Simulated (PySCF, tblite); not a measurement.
**C5H12GaNS: geometry, infrared bands and NMR shifts**

Wanted: the infrared bands and NMR shifts of C5H12GaNS (`CCC[S@@+]([GaH3-])CC#N`), by calculation.

The runs use tblite 0.8.0 and PySCF 2.14.0, with density-fitted response routines of our own; the level of theory stands in each step. All values are computed, except where a source is named. Atoms are numbered from 0 throughout.

**1. The molecule as given**

20 atoms, charge 0, multiplicity 1; geometry from: force field or distance geometry start.

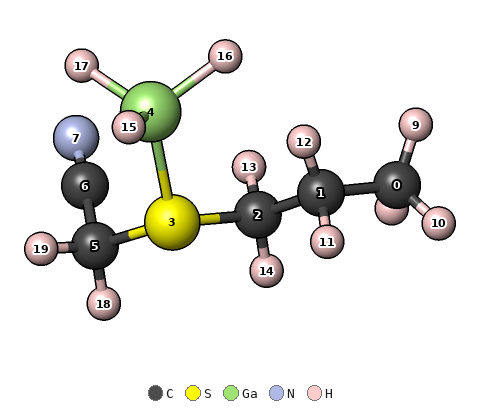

As it starts; carbon dark grey, sulfur yellow, gallium green, nitrogen light blue, hydrogen pink, atoms numbered.

**2. Geometry optimisation with GFN2-xTB**

What the job is given:

```
{"job": {"kind": "relax", "xc": "GFN2-xTB", "basis": "xTB"}, "charge": 0, "multiplicity": 1}
C      2.956500     0.105500    -0.353400
C      1.623100     0.463500     0.313600
C      0.631500    -0.651400     0.076200
S     -0.875800    -0.143600     0.886000
Ga    -1.536500     1.763000     0.027900
C     -2.100700    -1.383500     0.622200
C     -2.348700    -1.532300    -0.802000
N     -2.562400    -1.657400    -1.928600
H      2.968300    -0.962000    -0.680500
H      3.150600     0.795100    -1.186700
H      3.726800     0.192600     0.450900
H      1.793900     0.537100     1.436000
H      1.189200     1.398600    -0.023500
H      0.419000    -0.743900    -1.028200
H      0.928100    -1.606900     0.522500
H     -1.961800     2.773900     1.238300
H     -0.369000     2.504500    -0.804300
H     -2.783200     1.541000    -0.982500
H     -1.802000    -2.341200     1.105100
H     -3.052100    -1.041800     1.107800
```

On the command line:

```console
$ OMP_NUM_THREADS=1 python probes_run.py task.json out
```

One launch serves the whole session: the jobs run in the order shown.

Standard output:

```text
step      E/eV     max force
  0    -655.67275    3.436
  1    -656.00177    4.097
  2    -655.96313    7.090
  3    -656.34861    1.110
  4    -656.39257    0.488
  5    -656.42434    0.630
  6    -656.44069    0.360
  7    -656.45573    0.301
  8    -656.46911    0.322
  9    -656.47797    0.252
 10    -656.48294    0.140
 11    -656.48628    0.149
 12    -656.49035    0.214
 13    -656.49562    0.209
 14    -656.50147    0.204
 15    -656.50703    0.157
 16    -656.51209    0.174
 17    -656.51714    0.171
 18    -656.52238    0.204
 19    -656.52779    0.178
 20    -656.53368    0.178
 21    -656.54054    0.214
 22    -656.54925    0.246
 23    -656.56183    0.289
 24    -656.57820    0.374
 25    -656.59339    0.425
 26    -656.60991    0.401
 27    -656.62333    0.344
 28    -656.63357    0.265
 29    -656.64461    0.253
 30    -656.65535    0.193
 31    -656.66343    0.259
 32    -656.67026    0.244
 33    -656.67501    0.192
 34    -656.68003    0.149
 35    -656.68339    0.152
 36    -656.68657    0.153
 37    -656.68916    0.142
 38    -656.69123    0.123
 39    -656.69247    0.095
 40    -656.69334    0.077
 41    -656.69414    0.093
 42    -656.69514    0.118
 43    -656.69625    0.126
 44    -656.69726    0.100
 45    -656.69830    0.075
 46    -656.69941    0.091
 47    -656.70081    0.133
 48    -656.70253    0.148
 49    -656.70432    0.114
 50    -656.70578    0.088
 51    -656.70692    0.089
 52    -656.70814    0.111
 53    -656.70972    0.124
 54    -656.71157    0.107
 55    -656.71352    0.099
 56    -656.71555    0.114
 57    -656.71778    0.120
 58    -656.72029    0.121
 59    -656.72300    0.097
 60    -656.72581    0.133
 61    -656.72869    0.167
 62    -656.73119    0.170
 63    -656.73349    0.149
 64    -656.73580    0.108
 65    -656.73952    0.130
 66    -656.74143    0.125
 67    -656.74449    0.107
 68    -656.74679    0.105
 69    -656.74910    0.144
 70    -656.75184    0.164
 71    -656.75465    0.104
 72    -656.75858    0.134
 73    -656.76056    0.120
 74    -656.76522    0.142
 75    -656.76949    0.150
 76    -656.77509    0.269
 77    -656.78136    0.213
 78    -656.78765    0.221
 79    -656.79378    0.220
 80    -656.79799    0.114
 81    -656.80115    0.124
 82    -656.80384    0.130
 83    -656.80701    0.130
 84    -656.81053    0.102
 85    -656.81355    0.104
 86    -656.81611    0.196
 87    -656.81816    0.131
 88    -656.82001    0.104
 89    -656.82190    0.112
 90    -656.82364    0.118
 91    -656.82533    0.128
 92    -656.82714    0.132
 93    -656.82827    0.094
 94    -656.82900    0.058
 95    -656.82951    0.059
 96    -656.82994    0.042
 97    -656.83035    0.047
 98    -656.83078    0.051
 99    -656.83125    0.066
100    -656.83178    0.070
101    -656.83232    0.050
102    -656.83282    0.041
103    -656.83322    0.043
104    -656.83361    0.050
105    -656.83403    0.048
106    -656.83453    0.054
107    -656.83505    0.048
108    -656.83554    0.073
109    -656.83595    0.047
110    -656.83630    0.038
111    -656.83658    0.038
112    -656.83681    0.035
113    -656.83703    0.034
114    -656.83726    0.030
115    -656.83752    0.033
116    -656.83780    0.064
117    -656.83805    0.037
118    -656.83829    0.030
119    -656.83854    0.032
120    -656.83887    0.053
121    -656.83927    0.082
122    -656.83969    0.081
123    -656.83999    0.044
124    -656.84019    0.029
125    -656.84034    0.038
126    -656.84048    0.042
127    -656.84061    0.052
128    -656.84071    0.018
129    -656.84077    0.016
130    -656.84084    0.030
131    -656.84092    0.031
132    -656.84101    0.026
133    -656.84106    0.011
134    -656.84107    0.010
135    -656.84109    0.014
136    -656.84111    0.015
137    -656.84113    0.013
138    -656.84117    0.013
139    -656.84119    0.013
140    -656.84121    0.018
141    -656.84125    0.021
142    -656.84130    0.019
143    -656.84137    0.020
144    -656.84143    0.017
145    -656.84148    0.014
146    -656.84152    0.013
147    -656.84157    0.014
148    -656.84162    0.013
149    -656.84166    0.009
```

Along the way: (not every step is listed) (the energy doesn't fall at every step)

| step | energy from step 0 (eV) | largest force (eV/Å) |
| --- | --- | --- |
| 0 | 0.0000 | 3.4364 |
| 1 | -0.3290 | 4.0971 |
| 2 | -0.2904 | 7.0903 |
| 3 | -0.6759 | 1.1098 |
| 4 | -0.7198 | 0.4883 |
| 5 | -0.7516 | 0.6298 |
| 6 | -0.7679 | 0.3603 |
| 7 | -0.7830 | 0.3006 |
| 8 | -0.7964 | 0.3217 |
| 21 | -0.8678 | 0.2137 |
| 34 | -1.0073 | 0.1494 |
| 47 | -1.0281 | 0.1327 |
| 60 | -1.0531 | 0.1335 |
| 73 | -1.0878 | 0.1200 |
| 86 | -1.1434 | 0.1960 |
| 99 | -1.1585 | 0.0657 |
| 112 | -1.1641 | 0.0353 |
| 125 | -1.1676 | 0.0380 |
| 138 | -1.1684 | 0.0135 |
| 144 | -1.1687 | 0.0166 |
| 145 | -1.1687 | 0.0139 |
| 146 | -1.1688 | 0.0130 |
| 147 | -1.1688 | 0.0144 |
| 148 | -1.1689 | 0.0133 |
| 149 | -1.1689 | 0.0088 |

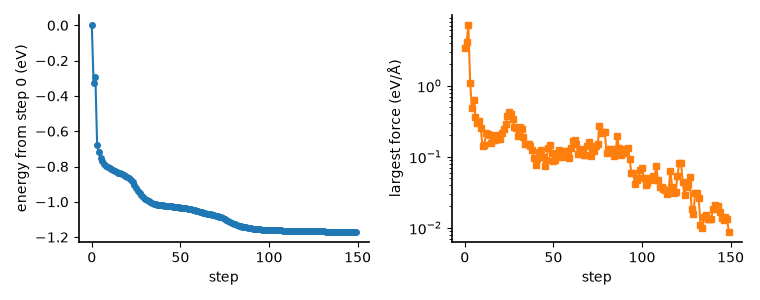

Energy and force, step by step.

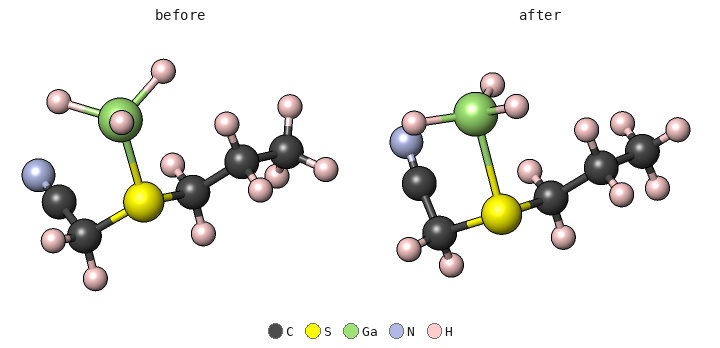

Before and after, at one scale.

Distances of close pairs at the start and the end, largest changes first:

| bond | before (Å) | after (Å) | change (Å) |
| --- | --- | --- | --- |
| S3–Ga4 | 2.193 | 2.524 | +0.331 |
| Ga4–H15 | 1.633 | 1.550 | -0.083 |
| Ga4–H17 | 1.620 | 1.540 | -0.080 |
| S3–C5 | 1.763 | 1.841 | +0.079 |
| Ga4–H16 | 1.614 | 1.537 | -0.077 |
| C1–H11 | 1.138 | 1.093 | -0.045 |
| C2–S3 | 1.785 | 1.830 | +0.045 |
| C2–H13 | 1.128 | 1.093 | -0.036 |

The final coordinates are the input of the step that follows.

**3. Vibrational analysis with GFN2-xTB**

What the job is given:

```
{"job": {"kind": "ir", "xc": "GFN2-xTB", "basis": "xTB"}, "charge": 0, "multiplicity": 1}
C      2.875684     0.162158    -0.284547
C      1.606679     0.429634     0.514616
C      0.583592    -0.670419     0.280235
S     -0.945179    -0.274749     1.204236
Ga    -1.555262     1.752677    -0.169673
C     -2.114048    -1.473041     0.436985
C     -2.344883    -1.065194    -0.918172
N     -2.455920    -0.679557    -1.989620
H      3.323979    -0.784370     0.010309
H      2.653046     0.125030    -1.348296
H      3.598509     0.954615    -0.113807
H      1.839277     0.489053     1.580478
H      1.173962     1.390402     0.203371
H      0.327551    -0.738436    -0.780113
H      0.944850    -1.634741     0.642428
H     -0.939633     2.803065     0.790168
H     -0.771903     1.494477    -1.466889
H     -3.088717     1.622584    -0.111031
H     -1.681878    -2.473221     0.495284
H     -3.034854    -1.419289     1.021002
```

Standard output:

```text
mode    cm-1     km/mol
  1      41.5      4.70
  2      65.6      2.02
  3      86.0      8.42
  4      97.0      0.46
  5     119.1      1.50
  6     125.2      3.44
  7     167.3      7.29
  8     219.8     30.13
  9     235.5      0.98
 10     278.2      2.01
 11     309.7      2.54
 12     346.1      1.94
 13     358.0      0.64
 14     430.3     29.20
 15     448.1     71.94
 16     500.8      7.65
 17     637.9    578.81
 18     687.8      2.95
 19     733.4     51.06
 20     736.1    266.00
 21     771.2    258.90
 22     780.4     77.34
 23     846.3     20.92
 24     878.1      2.39
 25     944.5      5.59
 26     985.7      2.58
 27    1039.0      0.22
 28    1061.5      1.06
 29    1086.1      0.31
 30    1116.2     10.54
 31    1169.2      5.39
 32    1208.9      1.57
 33    1226.6      4.75
 34    1259.5      2.86
 35    1328.2      3.46
 36    1371.8     16.18
 37    1414.0      3.16
 38    1431.0      1.24
 39    1463.1      0.03
 40    1494.6      4.75
 41    1496.7      5.41
 42    1658.2      3.30
 43    1768.8    463.90
 44    1806.7    478.11
 45    2385.0    121.87
 46    2897.8     31.89
 47    2946.2      2.88
 48    2969.4     14.50
 49    2973.1      0.01
 50    2977.4      3.74
 51    2980.1     17.47
 52    3033.5     33.35
 53    3042.5     22.52
 54    3057.7     17.64
```

The strongest bands and the atoms that carry them (share of the mass-weighted mode):

| cm⁻¹ | km/mol | atoms |
| --- | --- | --- |
| 448 | 71.9 | H16 44 %, H17 41 %, H15 10 % |
| 638 | 578.8 | H16 41 %, H15 28 %, H17 28 % |
| 736 | 266.0 | H16 37 %, H17 34 %, C2 11 % |
| 771 | 258.9 | H15 41 %, H16 21 %, H17 13 % |
| 780 | 77.3 | H11 17 %, H12 17 %, H14 14 %, H13 14 % |
| 1769 | 463.9 | H15 53 %, H17 26 %, H16 20 % |
| 1807 | 478.1 | H16 52 %, H17 45 % |
| 2385 | 121.9 | C6 60 %, N7 39 % |

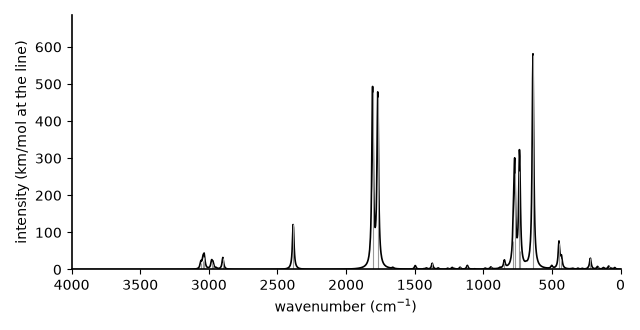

The infrared spectrum from these modes, unscaled. Lines are broadened to a width of 14 cm⁻¹ (Lorentzian).

**4. Nuclear shieldings: PBE0/pcSseg-1**

Same as in step 3 but for these lines:

```diff
@@ -1,2 +1,2 @@
-{"job": {"kind": "ir", "xc": "GFN2-xTB", "basis": "xTB"}, "charge": 0, "multiplicity": 1}
+{"job": {"kind": "nmr", "xc": "PBE0", "basis": "pcSseg-1"}, "charge": 0, "multiplicity": 1}
 C      2.875684     0.162158    -0.284547
```

With the program's defaults for keys left out, this is: GIAO PBE0/pcSseg-1 NMR shielding, non-relativistic, gas phase.

Standard output:

```text
coarse grid: 74416 points
cycle   1  E = -2574.4275003163  dE =  2.214e-01  |g| = 1.036e+00  |ddm| = 4.049e+00
cycle   2  E = -2574.2002483033  dE =  2.273e-01  |g| = 1.468e+00  |ddm| = 1.589e+00
cycle   3  E = -2574.5094352310  dE = -3.092e-01  |g| = 4.419e-01  |ddm| = 1.200e+00
cycle   4  E = -2574.5490418496  dE = -3.961e-02  |g| = 8.040e-02  |ddm| = 2.972e-01
cycle   5  E = -2574.5499778808  dE = -9.360e-04  |g| = 1.364e-02  |ddm| = 7.272e-02
cycle   6  E = -2574.5500183420  dE = -4.046e-05  |g| = 3.971e-03  |ddm| = 2.058e-02
cycle   7  E = -2574.5500221802  dE = -3.838e-06  |g| = 1.135e-03  |ddm| = 4.892e-03
final grid: 156536 points
cycle   8  E = -2574.5499420710  dE =  1.403e-07  |g| = 1.612e-03  |ddm| = 3.830e-03
cycle   9  E = -2574.5499408790  dE =  1.192e-06  |g| = 2.783e-03  |ddm| = 3.483e-03
cycle  10  E = -2574.5499426395  dE = -1.761e-06  |g| = 5.815e-04  |ddm| = 2.224e-03
cycle  11  E = -2574.5499427140  dE = -7.447e-08  |g| = 4.477e-05  |ddm| = 4.123e-04
cycle  12  E = -2574.5499427144  dE = -4.748e-10  |g| = 9.800e-06  |ddm| = 5.260e-05
converged SCF energy = -2574.5499427144

GIAO shielding tensors (ppm)
atom      isotropic    diamagn.    paramagn.     s11        s22        s33       span
  0 C      170.922     245.491     -74.569    160.054    163.512    189.201     29.147
  1 C      162.687     249.969     -87.282    150.254    164.160    173.648     23.394
  2 C      140.742     257.016    -116.274    111.707    142.636    167.884     56.177
  3 S      519.181    1060.015    -540.834    386.643    467.860    703.039    316.396
  4 Ga    1456.309    2640.525   -1184.216   1354.615   1477.280   1537.032    182.417
  5 C      160.443     256.489     -96.046    148.578    154.918    177.832     29.254
  6 C       68.780     266.560    -197.781    -42.275    -33.805    282.419    324.694
  7 N      -53.452     337.353    -390.805   -220.453   -218.830    278.926    499.379
  8 H       30.786      28.882       1.904     26.140     28.615     37.603     11.463
  9 H       30.627      29.808       0.819     25.832     29.619     36.430     10.598
 10 H       30.225      27.445       2.781     25.306     27.167     38.204     12.898
 11 H       30.220      31.997      -1.777     24.641     30.238     35.781     11.140
 12 H       29.302      32.412      -3.110     22.148     30.370     35.389     13.241
 13 H       29.000      35.695      -6.696     24.309     30.603     32.086      7.777
 14 H       29.029      34.228      -5.199     23.335     28.444     35.309     11.974
 15 H       27.278      30.628      -3.349     20.593     23.717     37.525     16.933
 16 H       27.269      32.255      -4.986     21.614     24.562     35.632     14.018
 17 H       27.194      30.979      -3.784     20.268     23.876     37.438     17.170
 18 H       28.568      30.461      -1.893     23.022     26.472     36.209     13.187
 19 H       28.550      28.890      -0.340     22.967     25.706     36.977     14.010
```

Run time: 98 s. Hardware: 1 thread of Arm Neoverse N1, shared host; peak memory 1 GiB.

The references, computed at this level on geometries of the same kind, shield at (ppm): 1H TMS 31.72, 13C TMS 186.9, 15N NH3 267.7, 33S CS2 504. Their shielding less the atom's gives the shift. The references are single molecules in the gas phase, so shifts against H2O, NH3, PH3, H3PO4 or CFCl3 are not on the usual liquid scales and can be off by tens of ppm. Atoms listed in one row are averaged.

| atoms | environment | σ (ppm) | δ (ppm) |
| --- | --- | --- | --- |
| C6 | nitrile carbon | 68.8 | 118.1 |
| C2 | sp3 CH2 bonded to S | 140.7 | 46.2 |
| C5 | sp3 CH2 bonded to S, α to a nitrile | 160.4 | 26.5 |
| C1 | sp3 CH2 | 162.7 | 24.2 |
| C0 | methyl carbon | 170.9 | 16.0 |
| H15, H16, H17 | hydrogen on a Ga bonded to S | 27.25 | 4.47 |
| H19 | hydrogen on an sp3 CH2 bonded to S, α to a nitrile | 28.55 | 3.17 |
| H18 | hydrogen on an sp3 CH2 bonded to S, α to a nitrile | 28.57 | 3.15 |
| H13 | hydrogen on an sp3 CH2 bonded to S | 29.00 | 2.72 |
| H14 | hydrogen on an sp3 CH2 bonded to S | 29.03 | 2.69 |
| H12 | hydrogen on an sp3 CH2 | 29.30 | 2.41 |
| H11 | hydrogen on an sp3 CH2 | 30.22 | 1.50 |
| H8, H9, H10 | hydrogen on a methyl carbon | 30.55 | 1.17 |
| S3 | sulfur bonded to 2 C, Ga | 519 | -15 |
| Ga4 | Ga bonded to S, 3 H | 1456 | – |
| N7 | nitrile nitrogen | -53.5 | 321.2 |

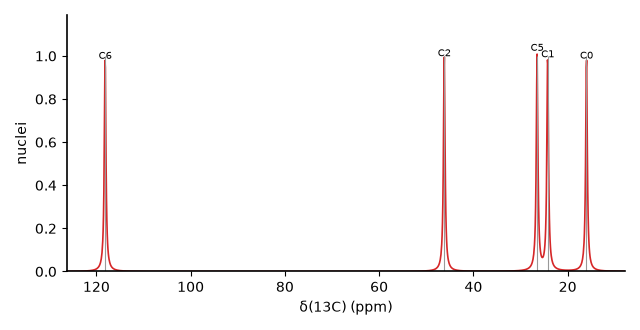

13C lines at the computed shifts, without couplings. Lines are broadened to a width of 0.41 ppm (Lorentzian).

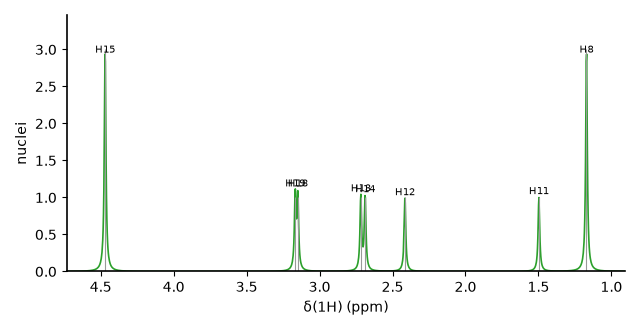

1H lines at the computed shifts, without couplings. Lines are broadened to a width of 0.01 ppm (Lorentzian).

The run also stored atomic charges by several schemes (e):

| atoms | Mulliken | IAO | Hirshfeld | ESP fit |
| --- | --- | --- | --- | --- |
| C0 | -0.26 | -0.42 | -0.11 | -0.49 |
| C1 | -0.30 | -0.24 | -0.06 | 0.24 |
| C2 | -0.34 | -0.33 | -0.06 | -0.27 |
| S3 | -0.02 | 0.30 | 0.17 | -0.08 |
| Ga4 | 0.12 | 0.13 | 0.19 | 0.58 |
| C5 | -0.23 | -0.37 | -0.03 | -0.39 |
| C6 | 0.06 | 0.12 | 0.08 | 0.37 |
| N7 | -0.21 | -0.19 | -0.17 | -0.42 |

IAO charges:

C0 -0.42; C1 -0.24; C2 -0.33; S3 0.30; Ga4 0.13; C5 -0.37; C6 0.12; N7 -0.19; H8 0.14; H9 0.15; H10 0.15; H11 0.14; H12 0.16; H13 0.16; H14 0.15; H15 -0.16; H16 -0.15; H17 -0.15; H18 0.20; H19 0.21

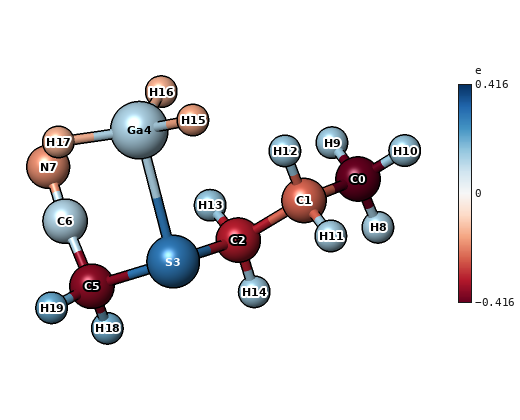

IAO charges, as colours on the atoms.

Mayer bond orders: C0–C1 1.07, C1–C2 1.01, C2–S3 0.94, S3–Ga4 0.28, S3–C5 0.95, C5–C6 1.01, C6–N7 2.94.

**5. Summary of results**

| quantity | value |
| --- | --- |
| strongest single infrared mode (GFN2-xTB) | 638 cm⁻¹, 579 km/mol |
| zero-point energy (GFN2-xTB) | 93.6 kcal/mol |
| 13C shifts against TMS (PBE0/pcSseg-1) | 118.1, 46.2, 26.5, 24.2, 16.0 ppm |
| 1H shifts against TMS (PBE0/pcSseg-1, means over atoms taken as alike) | 4.47, 3.17, 3.15, 2.72, 2.69, 2.41, 1.50, 1.17 ppm |
| 33S shifts against CS2 (PBE0/pcSseg-1) | -15 ppm |
| 15N shifts against NH3 (PBE0/pcSseg-1) | 321.2 ppm |
| shieldings of Ga (PBE0/pcSseg-1) | Ga4 1456.3 ppm |

The optimisation took 149 steps and gained 1.169 eV; among the close pairs (by a distance rule), S3–Ga4 changed most, from 2.193 to 2.524 Å. All 54 modes are real, so the xTB geometry is a minimum. The strongest single mode, at 638 cm⁻¹, has its largest shares on H16, H15 and H17 (the list is cut at 3 atoms). GFN2-xTB is a fitted tight-binding method: band positions and strengths are rough. Its intensities can rank the bands wrongly. The most deshielded carbon is C6 (nitrile carbon), at 118.1 ppm: typical of a nitrile. At PBE0/pcSseg-1: The largest span, 499 ppm, is at N7, where the paramagnetic term is -391 ppm. Spin-orbit coupling is left out, which matters for shieldings and couplings at and beside the heavy atoms.
